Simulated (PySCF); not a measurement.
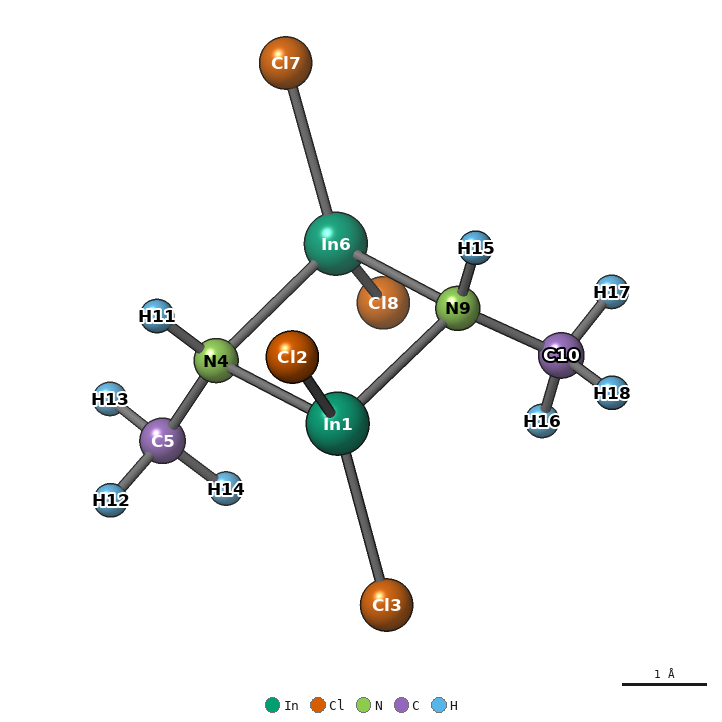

Numbered structure. The geometry was computed by an optimisation with PBE0-D3(BJ)/def2-SVP. No frequency run is at hand to confirm it as a minimum.

Give the bond lengths. Leave out bonds to hydrogen.

```tsv
bond	length (Å)
In1–Cl2	2.344
In1–Cl3	2.340
In1–N4	2.196
In1–N9	2.197
N4–C5	1.468
N4–In6	2.199
In6–Cl7	2.342
In6–Cl8	2.344
In6–N9	2.196
N9–C10	1.468
```

Timing: the PBE0-D3(BJ)/def2-SVP geometry optimisation behind this (18 atoms in its input) took 18 min on one thread of Arm Neoverse V2, with a peak memory of 1.5 GiB. The host was shared with other jobs, which can slow a run.
